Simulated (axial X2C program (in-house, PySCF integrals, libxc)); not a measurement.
## Relativistic diatomic calculation, with input and output: CsLi

System: CsLi, single determinant with M_S = 1 and |Λ| = 0 (not the lowest found).
Method: PBE0, spin-free X2C-1e, Cs dyall-cv3z, Li dyall-cv3z (cores contracted) (axial X2C program (in-house, PySCF integrals, libxc)).

Input:
```
{"zs": [55, 3], "q": 0, "bas": ["dyall-cv3z", "dyall-cv3z"], "levels": ["PBE0", "HF", "PBE50"], "cc": true, "r0": 3.65, "thr": -2.0, "nmax": 90, "npts": 10, "nst": 2, "ntry": 6}
```

The line is the task of a batch: nuclear charges, charge, bases, the levels to run, a first guess of the distance and further settings. This report covers PBE0 without spin-orbit coupling. The log is that of the reference distance 3.735 Å.

Launched within a batch (the task file carries these settings):
```bash
python <driver script> task.json out
```

The program's output:
```
spin-free X2C-1e  PBE0
basis functions 183  fitting functions 899  grid points 5091
iter        total energy     max residual
   1      -7793.218873322     5.46e-01
   2      -7793.289381023     4.62e-03
   3      -7793.289478142     2.43e-03
   4      -7793.289536282     5.88e-04
   5      -7793.289539157     2.10e-04
   6      -7793.289540061     9.00e-05
   7      -7793.289540119     3.36e-05
   8      -7793.289540133     9.60e-06
   9      -7793.289540137     4.90e-06
converged
one-electron -10700.23240168  Coulomb 3079.49709050  exact exchange -48.29522148  xc functional -147.63631398  nuclear repulsion 23.37730651
```

The points of the curve:

| R (Å) | E (hartree) | dipole (D; origin at the first atom, positive when the second is positive) | highest filled (eV) | lowest empty (eV) |
| --- | --- | --- | --- | --- |
| 3.249 | −7793.279629 | −0.81 | −2.44 | −1.79 |
| 3.399 | −7793.283580 | −0.99 | −2.43 | −1.75 |
| 3.511 | −7793.285971 | −1.11 | −2.44 | −1.71 |
| 3.623 | −7793.287937 | −1.21 | −2.44 | −1.68 |
| 3.735 | −7793.289540 | −1.30 | −2.45 | −1.65 |
| 3.866 | −7793.291017 | −1.39 | −2.46 | −1.60 |
| 3.997 | −7793.292145 | −1.45 | −2.47 | −1.56 |
| 4.165 | −7793.293177 | −1.52 | −2.49 | −1.50 |
| 4.370 | −7793.293957 | −1.57 | −2.52 | −1.44 |

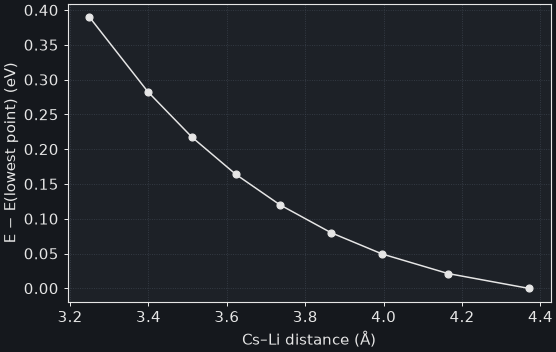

Fig. 1: Energy at 9 bond lengths, for one set of occupations held fixed; the line joins the points. The lowest point is at 4.37 Å, the end of the range, so no minimum is bracketed. The lowest point lies 0.04 eV below Cs + Li.

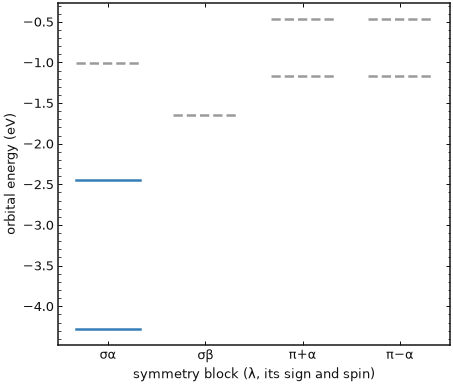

Fig. 2: Orbital energies near the frontier at 3.73 Å, filled (solid) and empty (dashed); a label such as π−α means λ = −1 and α spin. The highest filled orbital (σα; 40 % Cs s, 34 % Li p) lies at −2.45 eV, the lowest empty one (σβ; 51 % Cs s, 27 % Li s) at −1.65 eV.

Summary:

```
                    quantity                                                                 value
                     outcome                                                             converged
largest ⟨S²⟩ along the curve                                                                  2.00
                    hardware  1 thread of Arm Neoverse V1, 24 GiB of memory available, shared host
                   wall time                                                                 5.1 s
                 peak memory                                                              0.66 GiB
```

Remarks:

Limits: 9 of the 10 points asked for were kept.
